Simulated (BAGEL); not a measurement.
# HF/def2-TZVPP (density fitting with qzvpp-jkfit) run of SiH2Br− (SMILES [SiH2-]Br)

What is the vertical ionisation energy of SiH2Br− at HF/def2-TZVPP (density fitting with qzvpp-jkfit)? 

The results are computed with BAGEL 1.2.2.

6 further runs of the same task are left out: 2 that didn't finish, 4 set aside as unsound or not needed.

## (1) The structure to begin with

SiH2Br− has 4 atoms, charge -1, and is taken as a singlet. SMILES: `[SiH2-]Br`. Geometry: relaxed at GFN2-xTB.

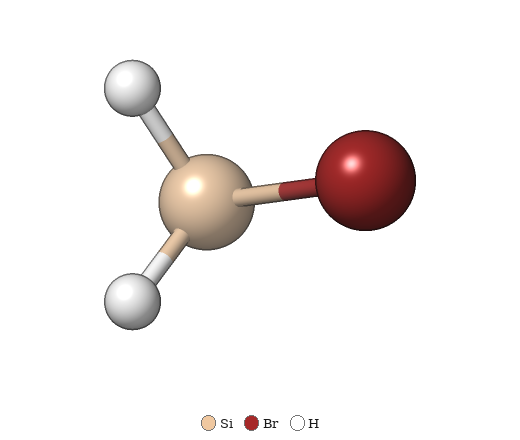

The structure, seen from a chosen angle (silicon light orange, bromine red, hydrogen white).

## (2) The energy at HF/def2-TZVPP (density fitting with qzvpp-jkfit)

Input file hf.json:

```json
{ "bagel" : [

{
  "title" : "molecule",
  "basis" : "tzvpp",
  "df_basis" : "qzvpp-jkfit",
  "angstrom" : "true",
  "geometry" : [
    { "atom" : "Si", "xyz" : [      -0.191960,      -0.343010,      -0.619410 ] },
    { "atom" : "Br", "xyz" : [       1.687710,      -0.271360,       0.911070 ] },
    { "atom" : "H", "xyz" : [      -1.209900,      -0.529990,       0.461390 ] },
    { "atom" : "H", "xyz" : [      -0.285850,       1.144360,      -0.753060 ] }
  ]
},

{ "title" : "hf", "charge" : -1 },

{ "title" : "print", "file" : "orbitals.molden", "orbitals" : "true" }

]}
```

Launch:

```bash
BAGEL_NUM_THREADS=1 BAGEL hf.json > hf.out
```

Standard output:

```text
* using 1 threads per process

  ===============================================================
  ===============================================================

  *** Geometry ***

  { "atom" : "Si", "xyz" : [     -0.362752,     -0.648195,     -1.170515 ] },
  { "atom" : "Br", "xyz" : [      3.189310,     -0.512796,      1.721673 ] },
  { "atom" : "H", "xyz" : [     -2.286380,     -1.001536,      0.871901 ] },
  { "atom" : "H", "xyz" : [     -0.540178,      2.162527,     -1.423077 ] },

  Number of auxiliary basis functions:      430

  Since a DF basis is specified, we compute 2- and 3-index integrals:
    o Being stored without compression. Storage requirement is 0.048 GB

  Number of basis functions:      118
  Number of electrons      :       51

    * METHOD: MOLECULE                             0.13

  *** RHF ***

  === Nuclear Repulsion ===
   129.6442434224

      * DIIS with orbital gradients will be used.

  === RHF iteration (tzvpp) ===
      0      -2862.52079940          0.00549659           0.05
      1      -2862.55379450          0.00241247           0.05
      2      -2862.55779064          0.00077924           0.05
      3      -2862.55858185          0.00019613           0.05
      4      -2862.55865104          0.00007121           0.05
      5      -2862.55866125          0.00002836           0.05
      6      -2862.55866352          0.00001101           0.05
      7      -2862.55866379          0.00000362           0.05
      8      -2862.55866382          0.00000087           0.05
      9      -2862.55866382          0.00000030           0.05
     10      -2862.55866382          0.00000010           0.05
     11      -2862.55866382          0.00000004           0.05
     12      -2862.55866382          0.00000001           0.05
     13      -2862.55866382          0.00000001           0.05
    * SCF iteration converged.

    * Permanent dipole moment:
           (   -0.841718,    -0.149113,    -0.846479) a.u.

    * METHOD: HF                                   0.85

    * METHOD: PRINT                                0.02

  ===============================================================
```

Run time: 1.2 s. Hardware: 1 thread of AMD EPYC 9R45 (Zen 5), shared host; peak memory 0.15 GiB.

## (3) Doublet neutral SiH2Br, same level

Input file input.json:

```json
{ "bagel": [

{
  "title": "molecule",
  "basis": "tzvpp",
  "df_basis": "qzvpp-jkfit",
  "angstrom": true,
  "geometry": [
    { "atom": "Si", "xyz": [   -0.191960,   -0.343010,   -0.619410 ] },
    { "atom": "Br", "xyz": [    1.687710,   -0.271360,    0.911070 ] },
    { "atom": "H", "xyz": [   -1.209900,   -0.529990,    0.461390 ] },
    { "atom": "H", "xyz": [   -0.285850,    1.144360,   -0.753060 ] }
  ]
},
{
  "title": "uhf",
  "nopen": 1
},
{
  "title": "print",
  "file": "orbitals.molden",
  "orbitals": true
}

]}
```

Launch:

```bash
BAGEL_NUM_THREADS=1 BAGEL input.json > input.out
```

Standard output:

```text
* using 1 threads per process

  ===============================================================
  ===============================================================

  *** Geometry ***

  { "atom" : "Si", "xyz" : [     -0.362752,     -0.648195,     -1.170515 ] },
  { "atom" : "Br", "xyz" : [      3.189310,     -0.512796,      1.721673 ] },
  { "atom" : "H", "xyz" : [     -2.286380,     -1.001536,      0.871901 ] },
  { "atom" : "H", "xyz" : [     -0.540178,      2.162527,     -1.423077 ] },

  Number of auxiliary basis functions:      430

  Since a DF basis is specified, we compute 2- and 3-index integrals:
    o Being stored without compression. Storage requirement is 0.048 GB

  Number of basis functions:      118
  Number of electrons      :       51

    * METHOD: MOLECULE                             0.14

  *** Open-shell HF ***

  === Nuclear Repulsion ===
   129.6442434224

      * DIIS with orbital gradients will be used.

  === UHF iteration (tzvpp) ===
      0      -2862.45376617          0.01252415           0.11
      1      -2862.49523185          0.00523884           0.10
      2      -2862.50290844          0.00277384           0.10
      3      -2862.50478944          0.00088675           0.10
      4      -2862.50549428          0.00027209           0.10
      5      -2862.50557140          0.00012194           0.10
      6      -2862.50559574          0.00004070           0.10
      7      -2862.50560004          0.00001913           0.10
      8      -2862.50560140          0.00000788           0.10
      9      -2862.50560177          0.00000303           0.10
     10      -2862.50560181          0.00000185           0.10
     11      -2862.50560183          0.00000103           0.10
     12      -2862.50560184          0.00000043           0.10
     13      -2862.50560184          0.00000020           0.10
     14      -2862.50560184          0.00000010           0.10
     15      -2862.50560184          0.00000005           0.10
     16      -2862.50560184          0.00000003           0.10
     17      -2862.50560184          0.00000001           0.10
     18      -2862.50560184          0.00000001           0.10
    * SCF iteration converged.

    * S^2 (UHF) is 0.7566

    * Permanent dipole moment:
           (    0.876214,     0.165797,     0.896243) a.u.

    * METHOD: UHF                                  2.09

    * METHOD: PRINT                                0.02

  ===============================================================
```

It took 2.4 s on 1 thread of AMD EPYC 9R45 (Zen 5), shared host; peak memory 0.15 GiB.

## (4) Outcome

Level: HF/def2-TZVPP (density fitting with qzvpp-jkfit).

| quantity | value |
| --- | --- |
| singlet SiH2Br−: total energy | -2862.55866 Eh |
| singlet SiH2Br−: HOMO energy | -2.49 eV |
| singlet SiH2Br−: LUMO energy | 7.51 eV |
| singlet SiH2Br−: HOMO–LUMO gap (to an unbound level, set by the basis) | 10.00 eV |
| doublet neutral SiH2Br: total energy | -2862.50560 Eh |
| doublet neutral SiH2Br: dipole moment | 3.21 D |
| doublet neutral SiH2Br: ⟨S²⟩ | 0.757 |
| vertical detachment energy (to the doublet neutral) | 1.444 eV |

**Reading.** The vertical ionisation energy comes to 1.44 eV (33 kcal/mol). The negative HOMO energy of the first species, 2.49 eV, lies 1.04 eV above that difference.
